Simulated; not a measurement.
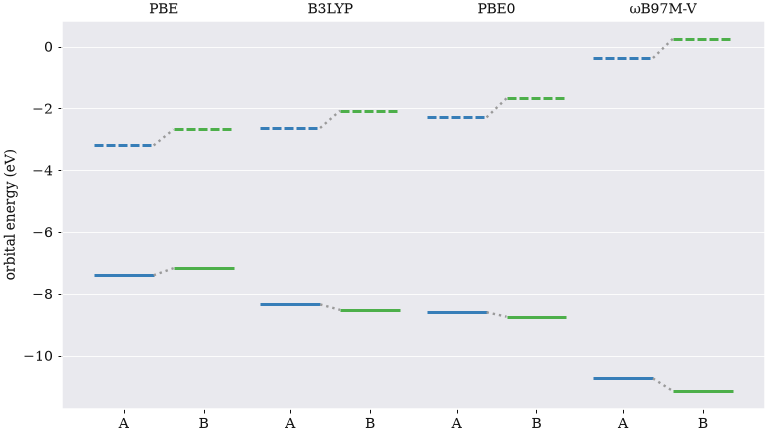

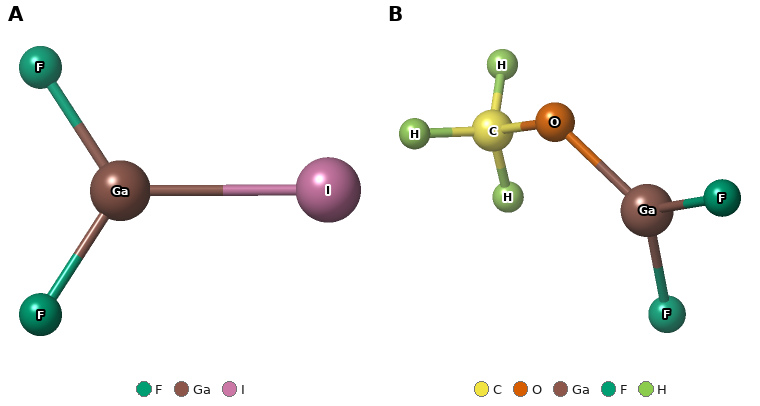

One change: A, GaIF₂ (SMILES [F][Ga]([F])[I]), becomes B, CH₃F₂GaO (SMILES C[O][Ga]([F])[F]). I on Ga is replaced by CH₃O (bound through O). HOMO (solid) and LUMO (dashed) computed in def2-TZVPP at PBE0-D4/def2-TZVP geometries, both minima by their frequencies, gas phase. Empty levels above zero depend strongly on the basis.

Question: What does the change do to HOMO and LUMO?

Answer: PBE: the HOMO rises by 0.23 eV, the LUMO rises by 0.52 eV, and the separation goes from 4.20 to 4.49 eV. B3LYP: the HOMO falls by 0.18 eV, the LUMO rises by 0.56 eV, and the separation goes from 5.71 to 6.44 eV. PBE0: the HOMO falls by 0.14 eV, the LUMO rises by 0.62 eV, and the separation goes from 6.31 to 7.07 eV. ωB97M-V: the HOMO falls by 0.41 eV, the LUMO rises by 0.63 eV, and the separation goes from 10.37 to 11.41 eV.

Question: Do the functionals agree on the effect?

Answer: Not on every direction; the HOMO shift lies between −0.41 and 0.23 eV and the LUMO shift between 0.52 and 0.63 eV, while the separations themselves differ by up to 6.9 eV between functionals.

Known limits of this run: core potentials past krypton; spin-orbit coupling is left out, and with I it can shift these values; one conformer of each flexible molecule.
